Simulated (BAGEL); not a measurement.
# One shape, several levels: C3H3S− (SMILES [S-]C1C=C1)

Wanted: a comparison of 4 runs (B3LYP/6-31G*, B3LYP/cc-pVDZ, PBE0/cc-pVDZ, RI-MP2/cc-pVDZ) of C3H3S−. 

The calculation is run with BAGEL 1.2.2.

## Step 1: Starting point

C3H3S− has 7 atoms, charge -1, and is taken as a singlet. SMILES: `[S-]C1C=C1`. Geometry: relaxed at GFN2-xTB.

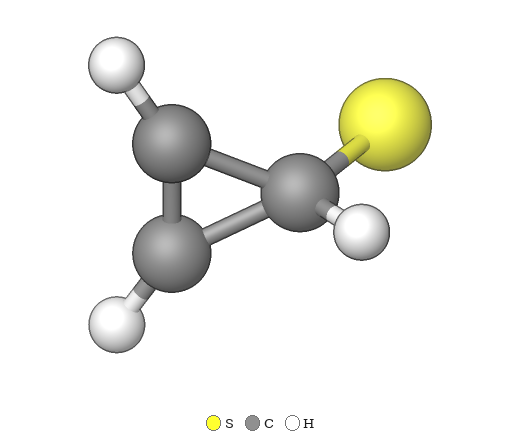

The structure, seen from a chosen angle (sulfur yellow, carbon grey, hydrogen white).

## Step 2: A single-point energy at B3LYP/6-31G(d) (density fitting with qzvpp-jkfit, spherical functions) (run 1)

Input file calc.json:

```json
{ "bagel" : [

{
  "title" : "molecule",
  "basis" : "6-31gs.json",
  "df_basis" : "qzvpp-jkfit",
  "angstrom" : true,
  "geometry" : [
    { "atom" : "S", "xyz" : [   -2.052020,   -0.450390,   -0.615660 ] },
    { "atom" : "C", "xyz" : [   -0.382310,    0.120920,   -0.594280 ] },
    { "atom" : "C", "xyz" : [    0.293520,    0.559060,    0.676980 ] },
    { "atom" : "C", "xyz" : [    0.691400,   -0.585830,    0.187420 ] },
    { "atom" : "H", "xyz" : [   -0.084680,    0.622310,   -1.524850 ] },
    { "atom" : "H", "xyz" : [    0.295950,    1.223310,    1.515060 ] },
    { "atom" : "H", "xyz" : [    1.238140,   -1.489380,    0.355330 ] }
  ]
},
{
  "title" : "ks",
  "xc_func" : "b3lyp",
  "charge" : -1
},
{
  "title" : "print",
  "file" : "orbitals.molden",
  "orbitals" : true
}

]}
```

The basis set 6-31G* is read from a file made from the Basis Set Exchange's data (not shown).

Run with:

```bash
$ BAGEL_NUM_THREADS=1 BAGEL calc.json > calc.out
```

Standard output:

```text
* using 1 threads per process

  ===============================================================
  ===============================================================

  *** Geometry ***

[... 20 lines left out ...]
    * Removing 12773 points whose weight is below 1.00e-10
[... 2 lines left out ...]
  === Nuclear Repulsion ===
   129.9396596753

       - DIIS with orbital gradients will be used.

  === KS iteration (b3lyp / 6-31gs.json) ===
      0       -485.14043111          0.15793898           0.23
      1       -478.55817141          0.20135553           0.22
      2       -464.30408174          0.21228506           0.23
[... 16 lines of this table left out ...]
     19       -514.21803162          0.00000001           0.28
    * SCF iteration converged.

    * Permanent dipole moment:
           (   -1.888150,    -0.401029,    -0.597387) a.u.

    * METHOD: KS                                   5.36

    * METHOD: PRINT                                0.01

  ===============================================================
```

It took 6 s on 1 thread of Intel Xeon 6975P-C (Granite Rapids), shared host; peak memory 0.3 GiB.

## Step 3: A single-point energy at B3LYP/cc-pVDZ (density fitting with qzvpp-jkfit) (run 2)

Input file input.json:

```json
{ "bagel": [

{
  "title": "molecule",
  "basis": "cc-pvdz.json",
  "df_basis": "qzvpp-jkfit",
  "angstrom": true,
  "geometry": [
    { "atom": "S", "xyz": [      -2.052020,      -0.450390,      -0.615660 ] },
    { "atom": "C", "xyz": [      -0.382310,       0.120920,      -0.594280 ] },
    { "atom": "C", "xyz": [       0.293520,       0.559060,       0.676980 ] },
    { "atom": "C", "xyz": [       0.691400,      -0.585830,       0.187420 ] },
    { "atom": "H", "xyz": [      -0.084680,       0.622310,      -1.524850 ] },
    { "atom": "H", "xyz": [       0.295950,       1.223310,       1.515060 ] },
    { "atom": "H", "xyz": [       1.238140,      -1.489380,       0.355330 ] }
  ]
},

{ "title": "ks", "xc_func": "b3lyp", "charge": -1 },

{ "title": "print", "file": "orbitals.molden", "orbitals": true }

]}
```

The basis set cc-pVDZ is read from a file made from the Basis Set Exchange's data (not shown).

Run with:

```bash
$ BAGEL_NUM_THREADS=1 BAGEL input.json > input.out
```

Standard output:

```text
* using 1 threads per process

  ===============================================================
  ===============================================================

  *** Geometry ***

[... 20 lines left out ...]
    * Removing 12773 points whose weight is below 1.00e-10
[... 2 lines left out ...]
  === Nuclear Repulsion ===
   129.9396596753

       - DIIS with orbital gradients will be used.

  === KS iteration (b3lyp / cc-pvdz.json) ===
      0       -490.56474778          0.11359962           0.23
      1       -480.28407215          0.18763529           0.22
      2       -475.07064793          0.12162166           0.22
[... 22 lines of this table left out ...]
     25       -514.24514646          0.00000000           0.22
    * SCF iteration converged.

    * Permanent dipole moment:
           (   -1.625387,    -0.340550,    -0.525065) a.u.

    * METHOD: KS                                   6.21

    * METHOD: PRINT                                0.01

  ===============================================================
```

Run time: 6.9 s. Hardware: 1 thread of Intel Xeon 6975P-C (Granite Rapids), shared host; peak memory 0.33 GiB.

Run 3 isn't shown in full; the table further down has it.

## Step 4: A single-point energy at RI-MP2/cc-pVDZ (density fitting with qzvpp-jkfit) (run 4)

Input file mp2.json:

```json
{ "bagel" : [

{
  "title" : "molecule",
  "basis" : "cc-pvdz.json",
  "df_basis" : "qzvpp-jkfit",
  "angstrom" : true,
  "geometry" : [
    { "atom" : "S", "xyz" : [   -2.052020,   -0.450390,   -0.615660 ] },
    { "atom" : "C", "xyz" : [   -0.382310,    0.120920,   -0.594280 ] },
    { "atom" : "C", "xyz" : [    0.293520,    0.559060,    0.676980 ] },
    { "atom" : "C", "xyz" : [    0.691400,   -0.585830,    0.187420 ] },
    { "atom" : "H", "xyz" : [   -0.084680,    0.622310,   -1.524850 ] },
    { "atom" : "H", "xyz" : [    0.295950,    1.223310,    1.515060 ] },
    { "atom" : "H", "xyz" : [    1.238140,   -1.489380,    0.355330 ] }
  ]
},
{ "title" : "hf", "charge" : -1 },
{ "title" : "mp2", "charge" : -1, "ncore" : 8 }

]}
```

The basis set cc-pVDZ is read from a file made from the Basis Set Exchange's data (not shown).

Run with:

```bash
$ BAGEL_NUM_THREADS=1 BAGEL mp2.json > mp2.out
```

Standard output:

```text
* using 1 threads per process

  ===============================================================
  ===============================================================

  *** Geometry ***

[... 31 lines left out ...]
    * SCF iteration converged.
[... 1 line left out ...]
    * Permanent dipole moment:
[... 2 lines left out ...]
    * METHOD: HF                                   0.51

  *** RHF ***

  === Nuclear Repulsion ===
   129.9396596753

      * DIIS with orbital gradients will be used.

  === RHF iteration (cc-pvdz.json) ===
      0       -512.77264986          0.00000000           0.03
    * SCF iteration converged.

    * Permanent dipole moment:
           (   -1.907138,    -0.389824,    -0.638870) a.u.

  === DF-MP2 calculation ===

    * freezing 8 orbitals
    * 3-index integral transformation done
    * assembly done

      MP2 correlation energy:   -0.5310018344      0.02

      MP2 total energy:       -513.3036516931

    * METHOD: MP2                                  0.08

  ===============================================================
```

It took 1.1 s on 1 thread of Intel Xeon 6975P-C (Granite Rapids), shared host; peak memory 0.089 GiB.

## Step 5: The series

| run | level | frozen core orbitals | energy (Eh) | HOMO energy (eV) | LUMO energy (eV) | HOMO–LUMO gap (eV) | wall time |
| --- | --- | --- | --- | --- | --- | --- | --- |
| 1 | B3LYP/6-31G* (density fitting with qzvpp-jkfit, spherical functions) | – | -514.218032 | 1.12 | 5.20 | 4.08 | 6 s |
| 2 | B3LYP/cc-pVDZ (density fitting with qzvpp-jkfit) | – | -514.245146 | 1.23 | 5.04 | 3.81 | 6.9 s |
| 3 | PBE0/cc-pVDZ (density fitting with qzvpp-jkfit) | – | -513.953644 | 0.95 | 5.19 | 4.25 | 6.6 s |
| 4 | RI-MP2/cc-pVDZ (density fitting with qzvpp-jkfit) | 8 | -513.303652 | – | – | – | 1.1 s |

## Step 6: Outcome

```
                                          quantity          value
                               run 4: total energy  -513.30365 Eh
run 4: correlation energy (8 core orbitals frozen)     -531.0 mEh
```

In words: Over runs 1, 2, 3 the HOMO–LUMO gap runs from 3.81 eV (B3LYP/cc-pVDZ) to 4.25 eV (PBE0/cc-pVDZ). The empty levels of an anion lie above zero and hang on the basis. Totals of different functionals can't be ranked against each other. In runs 1, 2, 3 the HOMO lies above zero, so the outermost electron may be held by the basis alone. All runs together took 21 s, the longest 6.9 s.
